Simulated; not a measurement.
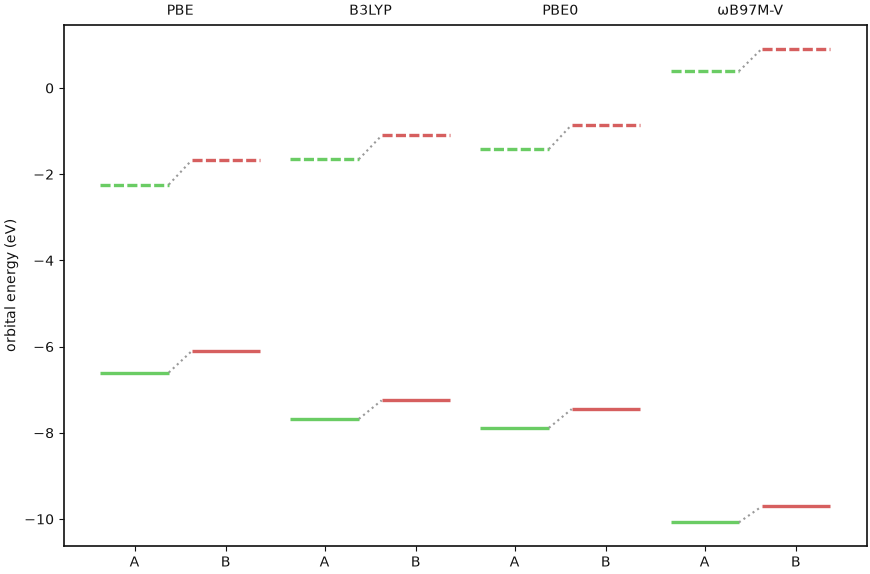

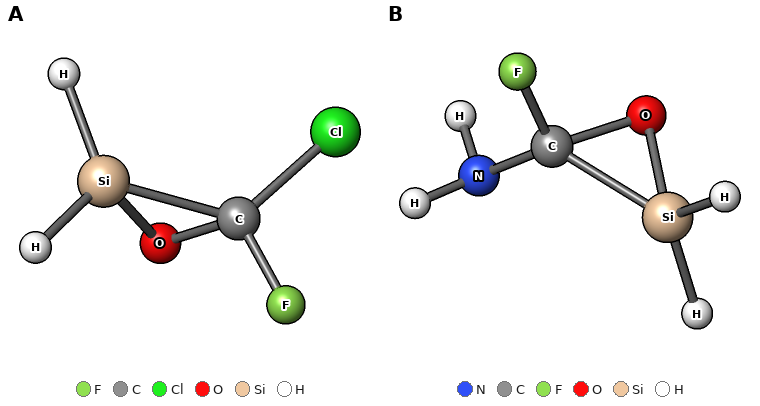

One change: A, CH₂ClFOSi (SMILES F[C@@]1(Cl)O[SiH2]1), becomes B, CH₄FNOSi (SMILES N[C@]1(F)O[SiH2]1). Cl on C is replaced by NH₂. HOMO (solid) and LUMO (dashed) computed in def2-TZVPP at PBE0-D4/def2-TZVP geometries, both minima by their frequencies, gas phase. Empty levels above zero depend strongly on the basis.

### What does the change do to HOMO and LUMO?

PBE: the HOMO rises by 0.50 eV, the LUMO rises by 0.56 eV, and the separation goes from 4.36 to 4.43 eV. B3LYP: the HOMO rises by 0.43 eV, the LUMO rises by 0.55 eV, and the separation goes from 6.03 to 6.15 eV. PBE0: the HOMO rises by 0.44 eV, the LUMO rises by 0.56 eV, and the separation goes from 6.47 to 6.60 eV. ωB97M-V: the HOMO rises by 0.37 eV, the LUMO rises by 0.52 eV, and the separation goes from 10.47 to 10.62 eV.

### Do the functionals agree on the effect?

They agree on the direction for both levels; the HOMO shift lies between 0.37 and 0.50 eV and the LUMO shift between 0.52 and 0.56 eV, while the separations themselves differ by up to 6.2 eV between functionals.
